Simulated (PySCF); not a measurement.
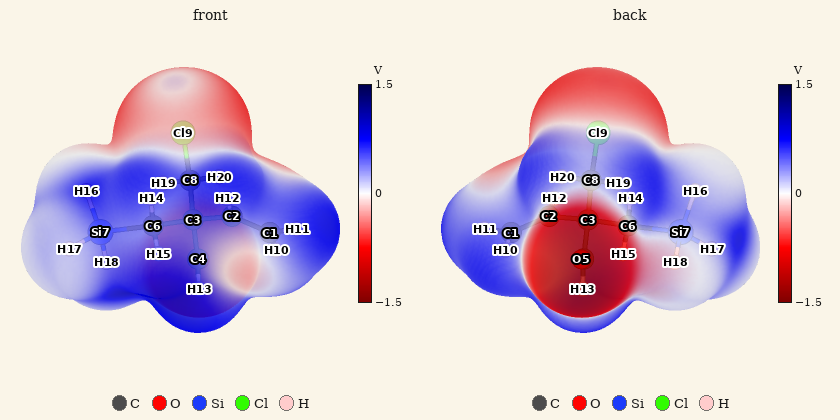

Figure 1: C6H11ClOSi. The molecular electrostatic potential painted on the density surface at 0.001 e/bohr³, seen from the front and from behind; the colour scale runs from red (negative) to blue (positive).

Geometry: GFN2-xTB.

Computed with PySCF, PBE0/pcSseg-1, SCF density, gas phase, non-relativistic.

```csv
atom,x (Å),y (Å),z (Å)
C,-2.3764,1.4367,0.2577
C,-1.2419,0.9944,0.7669
C,-0.2964,0.0441,0.0645
C,-0.4890,0.1805,-1.4290
O,-0.8645,-0.6792,-2.1737
C,1.1532,0.4372,0.3902
Si,2.5056,-0.6234,-0.4417
C,-0.6161,-1.3968,0.4698
Cl,-0.3657,-1.6619,2.2068
H,-2.7184,1.1480,-0.7230
H,-3.0160,2.1062,0.8073
H,-0.9327,1.2884,1.7605
H,-0.2353,1.1934,-1.7981
H,1.2785,0.3943,1.4736
H,1.2871,1.4839,0.1064
H,2.6191,-1.9151,0.2341
H,3.7612,0.1155,-0.3128
H,2.1762,-0.8129,-1.8542
H,0.0268,-2.0968,-0.0638
H,-1.6605,-1.6257,0.2554
```

> Describe the electrostatic potential map.

The most negative region (about −1.3 V, or −30 kcal/mol for a unit charge) lies over O5, the most positive (about +0.9 V, or +21 kcal/mol for a unit charge) over Si7, H13 and H15. O5 is a likely acceptor of a hydrogen bond.

> How polar is the molecule by this calculation?

Its dipole moment is 2.22 D.

Run time: the PBE0/pcSseg-1 NMR shielding run behind this (20 atoms in its input) took 1.8 min (wall time) on one thread of Arm Neoverse N1, with a peak memory of 0.97 GiB. The host was shared, so the time is rough.
